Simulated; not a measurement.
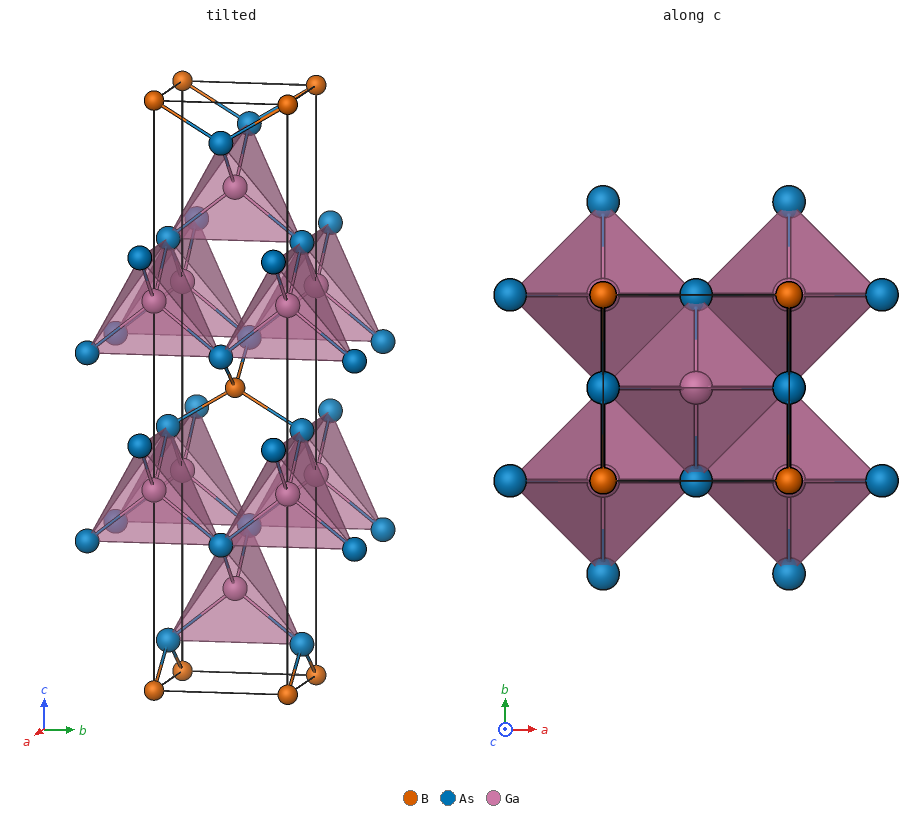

Crystal structure, polyhedral style, seen slightly off an axis and along the c axis. One conventional unit cell is framed, with atoms on its boundary repeated. Some neighbours outside the box are added.

Ga2BAs3, space group I-4m2 (No. 119), a = 3.772 Å, b = 3.772 Å, c = 16.460 Å, α = 90.00°, β = 90.00°, γ = 90.00°. Its origin is a structure type filled with these elements by a generator (whether the compound takes this form wasn't checked). Earlier steps of the study, as a rule a relaxation of our own, may have changed the cell and positions, so they can lie some per cent off the listed ones. It was the input of a calculation with the program.

This one geometry was computed with an electronic-structure code (DFT, plane waves, PAW) at five levels of theory: PBE0, HSE06, PBE, r2SCAN and PBE with spin-orbit coupling. It was relaxed beforehand with r2SCAN.

Question: Which level gives the highest pressure at this volume, and what does that say about its equilibrium volume?

Answer: Highest: PBE (2.6 GPa) and PBE with spin-orbit coupling (2.6 GPa), which points to the largest equilibrium volume. Lowest, with the smallest volume: PBE0 (0.0 GPa), HSE06 (0.2 GPa) and r2SCAN (0.0 GPa). Levels within 0.5 GPa of each other can't be told apart.

Question: How does the band gap change with the level of theory?

Answer: PBE with spin-orbit coupling: a gap of 0.51 eV, direct; PBE: a gap of 0.61 eV, direct; r2SCAN: a gap of 0.88 eV, direct; HSE06: a gap of 1.28 eV, indirect; PBE0: a gap of 1.93 eV, indirect.

Question: Collect the results in a table.

Answer:
| level | cutoff (eV) | k-mesh of the run's cell | gap (eV) | pressure (GPa) |
| --- | --- | --- | --- | --- |
| PBE0 | 420 | 6×6×6 | 1.93 | 0.0 |
| HSE06 | 420 | 6×6×6 | 1.28 | 0.2 |
| PBE | 420 | 10×10×10 | 0.61 | 2.6 |
| r2SCAN | 500 | 10×10×10 | 0.88 | 0.0 |
| PBE with spin-orbit coupling | 420 | 10×10×10 | 0.51 | 2.6 |

Gaps are taken on the k-mesh, the band path or extra points of each run.

Cost: 5 timed runs behind this (inputs of 6 atoms) needed 19 s to 6.9 min of wall time each (median 1.7 min), on 4 threads of Arm Neoverse V2. Among them: PBE band structure, 19 s; r2SCAN single point, 32 s; HSE06 single point, 6.9 min; PBE0 single point, 6.9 min. Launch command: `dft run input.yaml --threads 4 --pin off --max-ram 6451MiB --backend cpu --events-out ev --progress --plain --runs-dir out`. This isn't a like-for-like benchmark. The hosts were shared with other jobs. The program was a development build.
